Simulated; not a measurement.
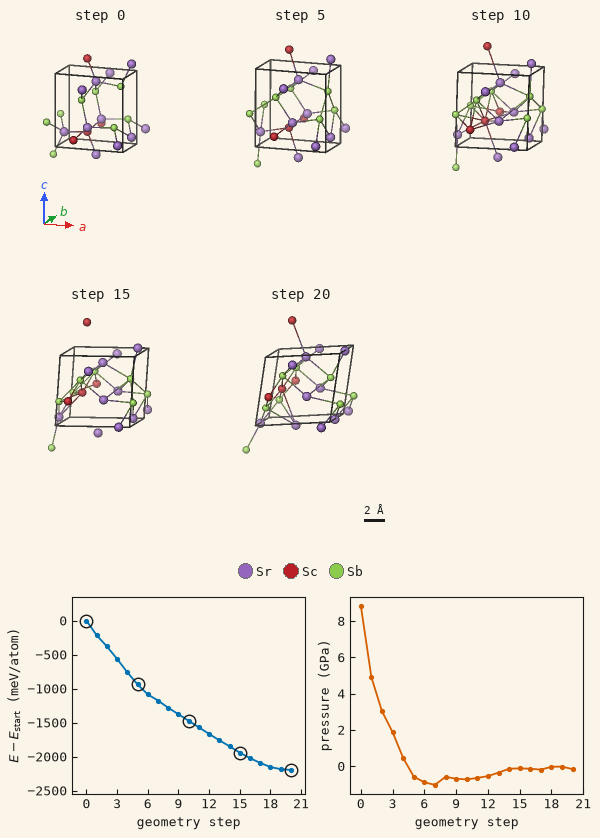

Frames of a relaxation of solid Sr₃ScSb₃ (built on the Zn3PBr3-6 type type), marked on the history of the run. The picture is a ball-and-stick view of the cell of the calculation, seen slightly off an axis.

These are results of DFT, PBEsol, plane waves, PAW, not measurements.

The input:
```yaml
crystal:
  lattice:
    - [7.28179418, 0.0, 0.0]
    - [0.0, 4.42238449, 0.0]
    - [-0.084233, 0.0, 7.65256895]
  atoms:
    - { symbol: Sr, position: [0.47408863, 0.0, 0.29938736] }
    - { symbol: Sr, position: [0.50049095, 0.5, 0.87470843] }
    - { symbol: Sr, position: [0.02618432, 0.5, 0.15104887] }
    - { symbol: Sc, position: [0.37090249, 0.5, 0.17739717] }
    - { symbol: Sb, position: [0.86933168, 0.0, 0.32860365] }
    - { symbol: Sb, position: [0.86717339, 0.5, 0.83224823] }
    - { symbol: Sb, position: [0.38782754, 0.0, 0.66995428] }
kpoints:
  mp_grid: { grid: [4, 6, 4] }
hamiltonian:
  xc: pbesol
scf:
  occupations: { method: fermi_dirac, width: 0.03 }
relax:
  f_tol: 0.01
  cell: {}
  max_steps: 120
output:
  write_density: true
  write_potential: true
  elf: true
  volumetric_format: npy
```

Run as
```bash
dft run input.yaml --threads 4 --pin off --max-ram 4608MiB --backend cpu --events-out ev --progress --plain --runs-dir out
```

What happens along the run?

Answer. The run was cut off at its time limit before the relaxation converged, so the last structure is only a point on the way. The energy falls by 2196 meV per atom in 20 geometry steps. The largest force component goes from 3 to 0.18 eV/Å. The pressure goes from 8.85 to −0.16 GPa. Sc4 moves most relative to the cell: 2.20 Å along [−1 0 2]. Largest moves by element: Sc 2.20 Å, Sb 1.84 Å, Sr 1.64 Å. The drawn cell changes as follows: a 7.282 → 8.099 Å (+11.2 %), b 4.422 → 4.287 Å (−3.1 %), c 7.653 → 7.312 Å (−4.5 %), β 90.6° → 74.6°; the volume changes by −0.7 %. Some distances before and after: Sc4–Sb6 6.243 → 2.847 Å, Sr2–Sb5 6.199 → 3.898 Å, Sr1–Sb6 5.427 → 3.292 Å, Sr3–Sc4 2.516 → 4.431 Å. New bonds form, among them: Sc4–Sb5 (4.43 → 2.89 Å), Sc4–Sb6 (6.24 → 2.85 Å), Sc4–Sb7 (4.37 → 2.94 Å), Sr1–Sb6 (5.43 → 3.29 Å). Bonds break, among them: Sr1–Sc4 (2.51 → 4.01 Å), Sr3–Sc4 (2.52 → 4.43 Å). Among the angles between lasting bonds that change: Sb5–Sr1–Sb7 98.6° → 151.5°, Sr1–Sb5–Sr3 111.6° → 72.7°, Sr1–Sb7–Sr2 118.4° → 82.7°. The space group stays Pm (No. 6). From step 0 to 5: Sb6 moves most (1.00 Å), volume +18.6 %, energy −938 meV per atom. From step 5 to 10: Sc4 moves most (0.86 Å), volume −3.0 %, energy −534 meV per atom. From step 10 to 15: Sc4 moves most (0.91 Å), volume −5.3 %, energy −468 meV per atom. From step 15 to 20: Sb5 moves most (0.80 Å), volume −8.8 %, energy −254 meV per atom.

Run time: the PBEsol relaxation behind this (7 atoms in its input) was stopped at its time limit after 5.7 min of wall time on 4 threads of Arm Neoverse V1, with a peak memory of 0.82 GiB. The host was shared, so the time is rough. The program was a development build.
